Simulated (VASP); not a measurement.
## Ca(100) in VASP

Aim: model Ca(100) by a slab and find how far its highest filled level lies below the vacuum.

Calculated with VASP 6.6.1; LDA; plane waves and PAW (Ca_pv).

## (1) Starting point

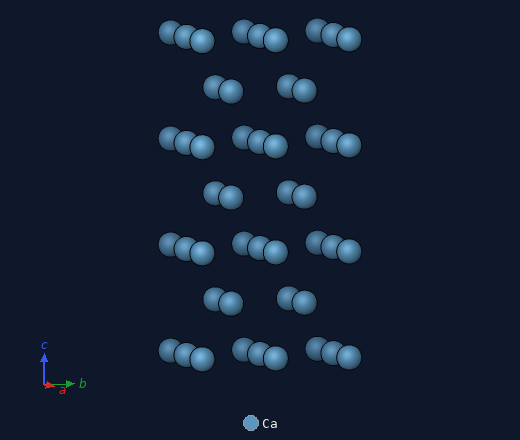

The cell as given, from the side, with the c axis up (calcium blue). 2×2×1 cells are drawn. Some periodic images of atoms are drawn too.

The cell holds 7 atoms: 7 Ca. Its edges and angles: a = 3.946 Å, b = 3.946 Å, c = 34.740 Å, α = 90.0°, β = 90.0°, γ = 90.0°. Vacuum lies along c.

Structure file:

```cif
data_structure
_symmetry_space_group_name_H-M 'P 1'
_symmetry_Int_Tables_number 1
_cell_length_a 3.9457
_cell_length_b 3.9457
_cell_length_c 34.7400
_cell_angle_alpha 90.000
_cell_angle_beta 90.000
_cell_angle_gamma 90.000
_cell_volume 540.84
loop_
_atom_site_label
_atom_site_type_symbol
_atom_site_fract_x
_atom_site_fract_y
_atom_site_fract_z
_atom_site_occupancy
Ca1 Ca 0.00000 0.00000 0.25907 1
Ca2 Ca 0.50000 0.50000 0.33938 1
Ca3 Ca 0.00000 0.00000 0.41969 1
Ca4 Ca 0.50000 0.50000 0.50000 1
Ca5 Ca 0.00000 0.00000 0.58031 1
Ca6 Ca 0.50000 0.50000 0.66062 1
Ca7 Ca 0.00000 0.00000 0.74093 1
```

## (2) Potential and states of the slab

A static run writes the electrostatic potential without exchange and correlation (LVHAR), which is flat in the vacuum and gives the level to count from. The dipole correction cancels the field that unlike faces would set up across the vacuum.

Contents of INCAR:

```
SYSTEM = Ca
PREC = Normal
ENCUT = 300
EDIFF = 1E-06
NELM = 120
ISMEAR = -1
SIGMA = 0.1
LREAL = .FALSE.
ALGO = Fast
GGA = CA
NBANDS = 46
LORBIT = 11
LWAVE = .FALSE.
LCHARG = .TRUE.
IDIPOL = 3
LDIPOL = .TRUE.
DIPOL = 0.5 0.5 0.5
LVHAR = .TRUE.
LVACPOTAV = .TRUE.
LELF = .TRUE.
NEDOS = 1500
```

Contents of POSCAR:

```
Ca
1.0
    3.9456558390      0.0000000000      0.0000000000
    0.0000000000      3.9456558390      0.0000000000
    0.0000000000      0.0000000000     34.7400000000
Ca
7
Direct
    0.0000000000      0.0000000000      0.2590673575
    0.5000000000      0.5000000000      0.3393782383
    0.0000000000      0.0000000000      0.4196891192
    0.5000000000      0.5000000000      0.5000000000
    0.0000000000      0.0000000000      0.5803108808
    0.5000000000      0.5000000000      0.6606217617
    0.0000000000      0.0000000000      0.7409326425
```

Contents of KPOINTS:

```
Automatic mesh
0
Gamma
14 14 1
0 0 0
```

Contents of KPOINTS_OPT:

```
Line mode
14
Line-mode
Reciprocal
  0.50000000   0.50000000   0.00000000 M
  0.00000000   0.00000000   0.00000000 GAMMA

  0.00000000   0.00000000   0.00000000 GAMMA
  0.00000000   0.50000000   0.00000000 X

  0.00000000   0.50000000   0.00000000 X
  0.50000000   0.50000000   0.00000000 M
```

The projector-augmented-wave data sets are Ca_pv (LDA family, release 64).

Command:

```
> mpirun -np 2 vasp_std
```

The program printed:

```text
[banner, memory and clock lines left out]
running    2 mpi-ranks, on    1 nodes
 distrk:  each k-point on    2 cores,    1 groups
 distr:  one band on    1 cores,    2 groups

 POSCAR found type information on POSCAR Ca
 POSCAR found :  1 types and       7 ions
 LDA part: xc-table for (Slater(with rela. corr.)+CA(PZ))
 , standard interpolation
 POSCAR, INCAR and KPOINTS ok, starting setup
 FFT: planning ... GRIDC
 FFT: planning ... GRID_SOFT
 FFT: planning ... GRID
 WAVECAR not read
 entering main loop
       N       E                     dE             d eps       ncg     rms          rms(c)
DAV:   1     0.529317020226E+03    0.52932E+03   -0.17426E+04  3854   0.115E+03
DAV:   2     0.905285255466E+02   -0.43879E+03   -0.43264E+03  3328   0.411E+02
DAV:   3    -0.620255593431E+01   -0.96731E+02   -0.95215E+02  4378   0.173E+02
DAV:   4    -0.148479775132E+02   -0.86454E+01   -0.85781E+01  5072   0.604E+01
DAV:   5    -0.152833347539E+02   -0.43536E+00   -0.43442E+00  5032   0.146E+01    0.264E+00
RMM:   6    -0.178184901657E+02   -0.25352E+01   -0.35305E+00  5106   0.907E+00    0.540E+00
RMM:   7    -0.144941410659E+02    0.33243E+01   -0.35242E-01  4410   0.562E+00    0.122E+00
RMM:   8    -0.143929478695E+02    0.10119E+00   -0.39819E-01  5505   0.277E+00    0.539E-01
RMM:   9    -0.143870111063E+02    0.59368E-02   -0.10981E-01  5656   0.150E+00    0.278E-01
RMM:  10    -0.143864367396E+02    0.57437E-03   -0.25596E-02  5482   0.802E-01    0.135E-01
RMM:  11    -0.143865700263E+02   -0.13329E-03   -0.15691E-02  5868   0.400E-01    0.892E-02
RMM:  12    -0.143874720110E+02   -0.90198E-03   -0.34049E-03  5645   0.196E-01    0.287E-02
RMM:  13    -0.143878532311E+02   -0.38122E-03   -0.17183E-03  5866   0.104E-01    0.244E-02
RMM:  14    -0.143884965413E+02   -0.64331E-03   -0.60143E-04  5703   0.652E-02    0.105E-02
RMM:  15    -0.143887716058E+02   -0.27506E-03   -0.34362E-04  5567   0.371E-02    0.696E-03
RMM:  16    -0.143889844103E+02   -0.21280E-03   -0.12457E-04  4661   0.235E-02    0.368E-03
WARNING in EDDRMM: call to ZHEGV failed, returncode =   8  4     13
RMM:  17    -0.143890506865E+02   -0.66276E-04   -0.62803E-05  4384   0.197E-02    0.288E-03
RMM:  18    -0.143890869924E+02   -0.36306E-04   -0.22798E-05  4272   0.117E-02    0.242E-03
RMM:  19    -0.143891012271E+02   -0.14235E-04   -0.90797E-06  4201   0.123E-02    0.149E-03
WARNING in EDDRMM: call to ZHEGV failed, returncode =   6  3     15
RMM:  20    -0.143891070027E+02   -0.57756E-05   -0.47792E-06  4061   0.756E-03    0.819E-04
RMM:  21    -0.143891108803E+02   -0.38776E-05   -0.18320E-06  3764   0.621E-03    0.572E-04
RMM:  22    -0.143891150152E+02   -0.41349E-05   -0.12181E-06  3622   0.738E-03    0.529E-04
RMM:  23    -0.143891181288E+02   -0.31136E-05   -0.72545E-07  3505   0.513E-03    0.215E-04
RMM:  24    -0.143891195922E+02   -0.14634E-05   -0.57598E-07  3373   0.438E-03    0.251E-04
RMM:  25    -0.143891198819E+02   -0.28974E-06   -0.31093E-07  3223   0.435E-03
|                                                                             |
|           W    W    AA    RRRRR   N    N  II  N    N   GGGG   !!!           |
|           W    W   A  A   R    R  NN   N  II  NN   N  G    G  !!!           |
|           W    W  A    A  R    R  N N  N  II  N N  N  G       !!!           |
|           W WW W  AAAAAA  RRRRR   N  N N  II  N  N N  G  GGG   !            |
|           WW  WW  A    A  R   R   N   NN  II  N   NN  G    G                |
|           W    W  A    A  R    R  N    N  II  N    N   GGGG   !!!           |
|                                                                             |
|     Did not find any points to average over, which means that no vacuum     |
|     field-free region was found. Please increase the size of  your cell     |
|     in the dimension of the dipole correction to obtain accurate            |
|     workfunction values.                                                    |
|                                                                             |

   1 F= -.14389120E+02 E0= -.14241556E+02  d E =-.295128E+00
 Start KPOINTS_OPT (optional k-point list driver)
k-point batch [1-36\42]
       N       E                     dE             ncg
DAV:   1    -0.164480652031E+05   -0.42450E+05     3902
DAV:   2    -0.320574122399E+05   -0.15609E+05     3320
DAV:   3    -0.354886630667E+05   -0.34313E+04     4324
DAV:   4    -0.357866040340E+05   -0.29794E+03     4736
DAV:   5    -0.358072652030E+05   -0.20661E+02     5336
DAV:   6    -0.358079136246E+05   -0.64842E+00     5616
DAV:   7    -0.358079385709E+05   -0.24946E-01     5624
DAV:   8    -0.358079403758E+05   -0.18049E-02     5728
DAV:   9    -0.358079405014E+05   -0.12560E-03     5664
DAV:  10    -0.358079405095E+05   -0.81601E-05     3616
DAV:  11    -0.358079405107E+05   -0.11514E-05     3000
DAV:  12    -0.358079405113E+05   -0.61021E-06     2992
k-point batch [37-42\42]
       N       E                     dE             ncg
DAV:   1     0.156213664847E+05   -0.11228E+05      646
DAV:   2     0.130656221442E+05   -0.25557E+04      552
DAV:   3     0.124899647892E+05   -0.57566E+03      808
DAV:   4     0.124425436299E+05   -0.47421E+02      776
DAV:   5     0.124394201060E+05   -0.31235E+01      864
DAV:   6     0.124393264141E+05   -0.93692E-01      898
DAV:   7     0.124393229119E+05   -0.35022E-02      904
DAV:   8     0.124393226794E+05   -0.23253E-03      912
DAV:   9     0.124393226587E+05   -0.20710E-04      896
DAV:  10     0.124393226570E+05   -0.16632E-05      520
DAV:  11     0.124393226568E+05   -0.22702E-06      384
```

It took 4.8 min on 2 MPI ranks of AMD EPYC 7R43, shared host; peak memory 0.65 GiB.

The logs omit lines about the potential files and the build; timing stands in the text.

Parts of OUTCAR (step 2):

```text
ion  position               nearest neighbor table
   1  0.000  0.000  0.259-   2 3.95   2 3.95   2 3.95   2 3.95
   2  0.500  0.500  0.339-   1 3.95   1 3.95   1 3.95   1 3.95   3 3.95   3 3.95   3 3.95   3 3.95

  LATTYP: Found a simple tetragonal cell.
 ALAT       =     3.9456558390
 C/A-ratio  =     8.8046199206

 Subroutine GETGRP returns: Found 16 space group operations
 (whereof 16 operations were pure point group operations)

The static configuration has the point symmetry D_4h.

 Found     36 irreducible k-points:

   k-points           NKPTS =     36   k-points in BZ     NKDIM =     36   number of bands    NBANDS=     46

   dimension x,y,z NGX =    18 NGY =   18 NGZ =  150
   dimension x,y,z NGXF=    36 NGYF=   36 NGZF=  300

   ENCUT  =  300.0 eV  22.05 Ry    4.70 a.u.   5.57  5.57 49.06*2*pi/ulx,y,z

   NELECT =      56.0000    total number of electrons

 k-points in reciprocal lattice and weights: Automatic mesh
   0.00000000  0.00000000  0.00000000       0.005
   0.07142857  0.00000000  0.00000000       0.020
   0.14285714  0.00000000  0.00000000       0.020
   0.21428571  0.00000000  0.00000000       0.020
   0.28571429  0.00000000  0.00000000       0.020
   0.35714286  0.00000000  0.00000000       0.020
   0.42857143  0.00000000  0.00000000       0.020
   0.50000000  0.00000000  0.00000000       0.010
   0.07142857  0.07142857  0.00000000       0.020
[...]
0.50000000  0.42857143  0.00000000       0.020
   0.50000000  0.50000000  0.00000000       0.005

 dipolmoment           0.000000      0.000000     -0.000000 electrons x Angstroem

 average (electrostatic) potential at core
       1 -52.1354       2 -51.4924       3 -51.5400       4 -51.5385       5 -51.5400
       6 -51.4924       7 -52.1354

 E-fermi :  -0.1238

 k-point     1 :       0.0000    0.0000    0.0000
  band No.  band energies     occupation
    ...
     24      -3.3445      2.00000
     25      -2.7904      2.00000
     26      -2.1227      2.00000
     27      -1.4314      2.00000
     28      -0.8465      1.99855
     29       0.3262      0.02198
     30       0.3518      0.01706
     31       0.4151      0.00909
     32       0.4898      0.00432
     33       0.6671      0.00073
    ...

 k-point     2 :       0.0714    0.0000    0.0000
  band No.  band energies     occupation
    ...
     24      -3.2908      2.00000
     25      -2.7387      2.00000
     26      -2.0731      2.00000
     27      -1.3838      1.99999
     28      -0.7998      1.99769
     29       0.3460      0.01806
     30       0.3715      0.01402
     31       0.4198      0.00868
     32       0.4912      0.00426
     33       0.6649      0.00075
    ...

 k-point     3 :       0.1429    0.0000    0.0000
  band No.  band energies     occupation
    ...
     24      -3.1319      2.00000
     25      -2.5864      2.00000
     26      -1.9280      2.00000
     27      -1.2449      1.99997
     28      -0.6644      1.99106
     29       0.3692      0.01435
     30       0.3930      0.01133
     31       0.4689      0.00532
     32       0.4753      0.00499
     33       0.6356      0.00101
    ...

  Total       -4.5633828     -4.5633828     -3.9391428      0.0000000      0.0000000      0.0000000
  in kB      -13.5185237    -13.5185237    -11.6692809      0.0000000      0.0000000      0.0000000
  external PRESSURE =     -12.9021094 kB  Pullay stress =       0.0000000 kB

  energy-cutoff  :      300.00
  volume of cell :      540.84
      direct lattice vectors                 reciprocal lattice vectors
     3.945655839  0.000000000  0.000000000     0.253443291  0.000000000  0.000000000
     0.000000000  3.945655839  0.000000000     0.000000000  0.253443291  0.000000000
     0.000000000  0.000000000 34.740000000     0.000000000  0.000000000  0.028785262

 POSITION                                       TOTAL-FORCE (eV/Angst)
 -----------------------------------------------------------------------------------
      0.00000      0.00000      9.00000         0.000000     -0.000000      0.288328
      1.97283      1.97283     11.79000        -0.000000      0.000000     -0.085227
      0.00000      0.00000     14.58000         0.000000      0.000000     -0.001593
      1.97283      1.97283     17.37000         0.000000      0.000000     -0.000000
      0.00000      0.00000     20.16000        -0.000000      0.000000      0.001593
      1.97283      1.97283     22.95000         0.000000      0.000000      0.085227
      0.00000      0.00000     25.74000         0.000000     -0.000000     -0.288328
 -----------------------------------------------------------------------------------
    total drift:                                0.000000      0.000000     -0.000000

  FREE ENERGIE OF THE ION-ELECTRON SYSTEM (eV)
  ---------------------------------------------------
  free  energy   TOTEN  =       -14.3891198819 eV

  energy  without entropy=      -14.0939922888  energy(sigma->0) =      -14.24155609

 vacuum level on the upper side and lower side of the slab         2.784         2.784

 total charge
# of ion       s       p       d       tot
------------------------------------------
    1        0.356   6.071   0.217   6.644
    2        0.334   6.096   0.266   6.696
    3        0.337   6.097   0.260   6.694
    4        0.337   6.097   0.260   6.694
    5        0.337   6.097   0.260   6.694
    6        0.334   6.096   0.266   6.696
    7        0.356   6.071   0.217   6.644
--------------------------------------------------
tot          2.392  42.624   1.746  46.762

[... 3 further parts left out ...]
```

This step gave:

```
electronic cycles                          : 25
electrons                                  : 56
free energy (TOTEN)                        : -14.39 eV
energy at zero smearing                    : -14.24 eV
Fermi energy                               : -0.1238 eV
metallic                                   : yes
DOS at the Fermi level                     : 8.980 states/eV/cell
dipole moment                              : 0, 0, 0 e·Å
vacuum levels                              : 2.784, 2.784 eV
work functions of the upper and lower face : 2.908, 2.908 eV
```

Electronic bands along the path, in eV, zero at the Fermi level; # counts the bands kept:

| point | #4 | #5 | #6 | #7 | #8 | #9 | #10 | #11 |
| --- | --- | --- | --- | --- | --- | --- | --- | --- |
| M | -0.19 | 0.02 | 0.06 | 0.17 | 0.50 | 0.50 | 0.51 | 0.51 |
| Γ | -2.67 | -2.00 | -1.31 | -0.72 | 0.45 | 0.48 | 0.54 | 0.61 |
| X | -1.28 | -1.13 | -1.04 | -0.94 | -0.11 | 0.08 | 0.08 | 0.38 |
| M | -0.19 | 0.02 | 0.06 | 0.17 | 0.50 | 0.50 | 0.51 | 0.51 |

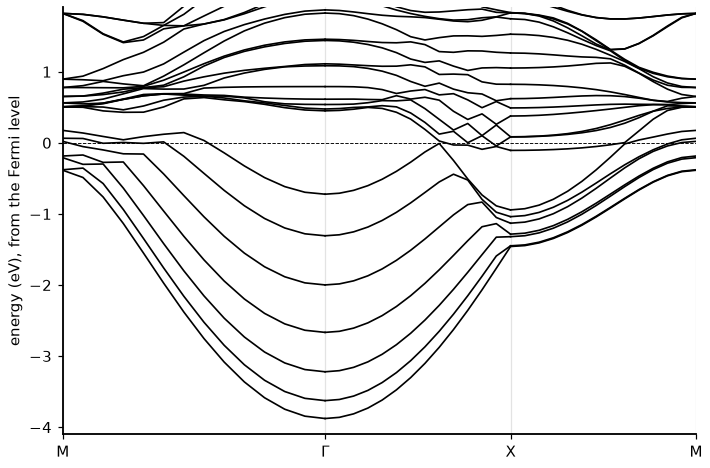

Electronic bands along the path.

Table of density of states by energy, zero at the Fermi level; read off at these points; values in states/eV/cell:

| energy (eV) | total | Ca p | Ca d |
| --- | --- | --- | --- |
| -5.0 | 0 | 0 | 0 |
| -4.0 | 0.134 | 8.2e-4 | 0 |
| -3.0 | 1.81 | 0.06 | 0.0131 |
| -2.0 | 3.11 | 0.191 | 0.121 |
| -1.0 | 5.20 | 0.350 | 0.696 |
| 0.0 | 8.98 | 0.894 | 2.31 |
| 0.7 | 19.5 | 1.19 | 8.71 |
| 1.0 | 15.0 | 0.867 | 7.39 |
| 1.7 | 15.3 | 0.495 | 9.51 |
| 2.0 | 12.3 | 0.193 | 8.73 |
| 2.2 | 12.7 | 0.113 | 9.68 |
| 3.0 | 0.492 | 0.00909 | 0.365 |
| 4.0 | 0 | 0 | 0 |

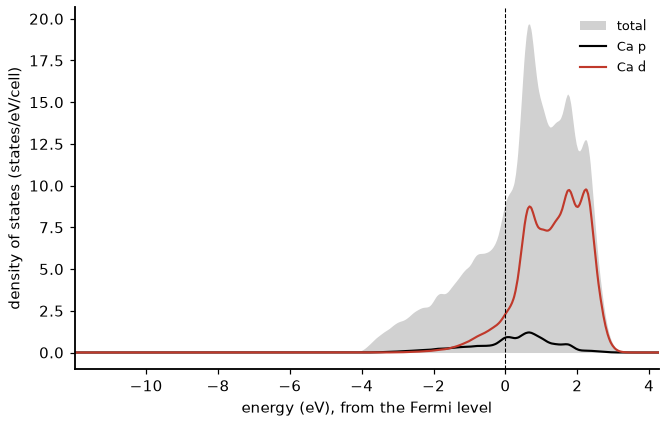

Density of states against energy.

The planar average of the electrostatic potential oscillates, so the rows of the table below give means over windows of 2.78 Å about each position, cut where the curve ends. Its maxima inside the range that stand out by 2 % of the span (Å: eV): 10.4: 1.04, 13.2: 0.966, 16.0: 0.974, 18.8: 0.974, 21.5: 0.966, 24.3: 1.04. Its minima: 9.0: -5.57, 11.8: -5.23, 14.6: -5.27, 17.4: -5.27, 20.1: -5.27, 22.9: -5.23, 25.7: -5.57.

Zero at the Fermi level. Planar average of the electrostatic potential against height; means over each step:

| height (Å) | planar average of the electrostatic potential (eV) |
| --- | --- |
| 1.39 | 2.91 |
| 4.17 | 2.90 |
| 6.95 | 1.74 |
| 9.73 | -2.03 |
| 12.51 | -1.88 |
| 15.29 | -1.89 |
| 18.07 | -1.90 |
| 20.85 | -1.90 |
| 23.63 | -1.86 |
| 26.41 | -1.71 |
| 29.19 | 2.80 |
| 31.97 | 2.91 |

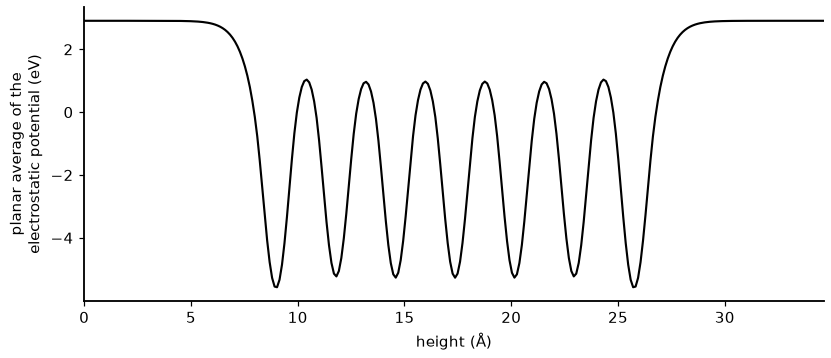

Planar average of the electrostatic potential, plotted against height.

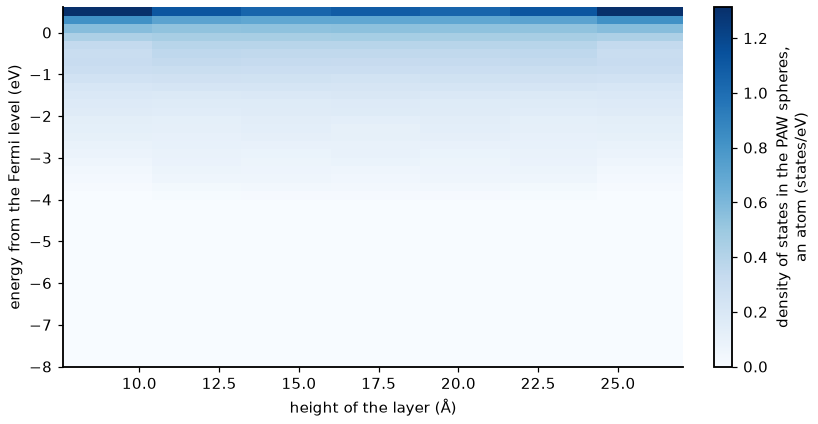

Density of states in the PAW spheres, an atom over height of the layer and energy from the Fermi level.

Force by atom:

| atom | x (eV/Å) | y (eV/Å) | z (eV/Å) | size |
| --- | --- | --- | --- | --- |
| Ca1 | 0.000 | 0.000 | 0.288 | 0.288 |
| Ca2 | 0.000 | 0.000 | -0.085 | 0.085 |
| Ca3 | 0.000 | 0.000 | -0.002 | 0.002 |
| Ca4 | 0.000 | 0.000 | 0.000 | 0.000 |
| Ca5 | 0.000 | 0.000 | 0.002 | 0.002 |
| Ca6 | 0.000 | 0.000 | 0.085 | 0.085 |
| Ca7 | 0.000 | 0.000 | -0.288 | 0.288 |

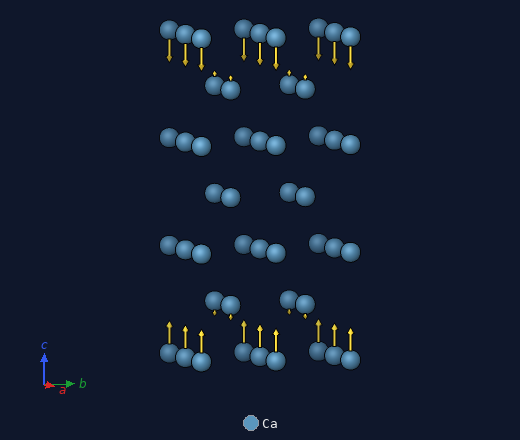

Force as arrows, the longest 0.288 eV/Å. 2×2×1 cells are drawn. Some periodic images of atoms are drawn too.

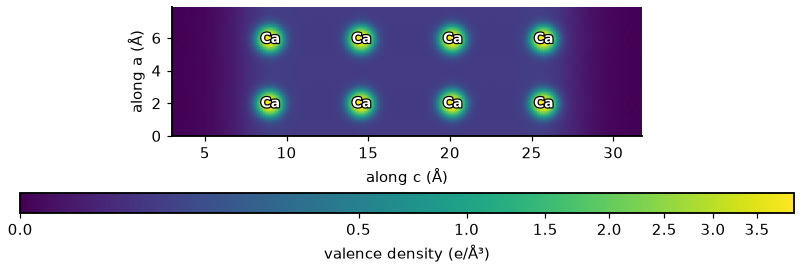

Valence density in the ca plane at fractional y = 0.000, with atoms of Ca within 0.2 Å of it. It is the smooth field of the valence electrons, not physical close to the nuclei. The map starts off the cell's origin, so that atoms lie inside it. The colour scale is stretched toward low values. The far vacuum is left out of the map.

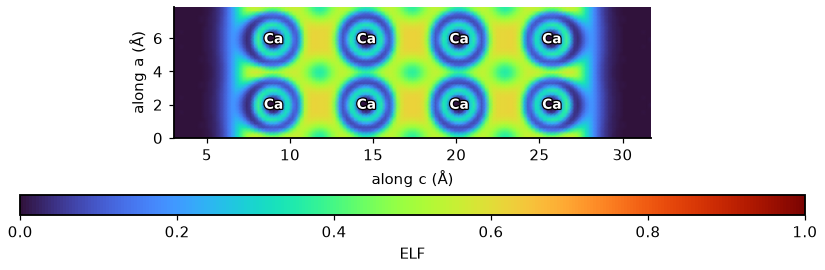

ELF in the ca plane at fractional y = 0.000, with atoms of Ca within 0.2 Å of it. It is the smooth field of the valence electrons, not physical close to the nuclei. The map starts off the cell's origin, so that atoms lie inside it. The far vacuum is left out of the map.

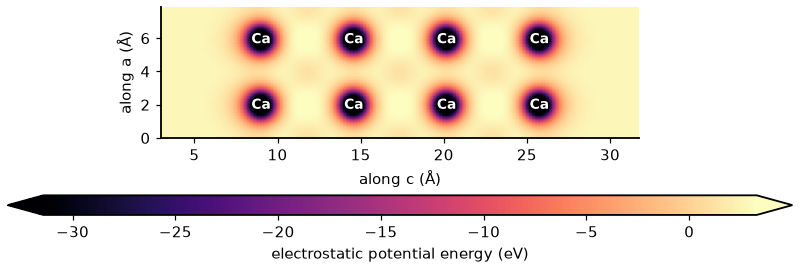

Electrostatic potential energy in the ca plane at fractional y = 0.000, with atoms of Ca within 0.2 Å of it. With pseudopotentials it is smooth inside the atoms' cores, unlike the true potential. The map starts off the cell's origin, so that atoms lie inside it. The far vacuum is left out of the map.

The map of layer states is cut here 0.5 eV above the Fermi level, so it leaves out the states above that.

The vacuum level lies 2.91 eV above the Fermi level at the upper face; both faces agree, as the slab has next to no dipole.

The program found no field-free point at its default tolerance, but its printed level agrees with the flat part of the planar average.

On this mesh the fine structure of the density of states is sampling noise, and high empty states may be cut by the number of bands.

(Continued in part 2 of 3.)

[Lines on the potential files, build, host, timing and source positions are cut from VASP's logs without a mark.]

[Logs are printed without paths, hosts, clocks, repeated set-up lines and the standing remarks that a program may print on its own settings, such as how far it seeks lower states.]

[Hosts, paths, dates, database ids (printed as entryN), source tags and the programs' standing remarks are cut or masked in the printed files.]

[Runs that stopped without an error message from VASP are left out.]

[In band tables of VASP the shares of atoms and orbitals are scaled to a sum of 1 inside the atoms' spheres.]
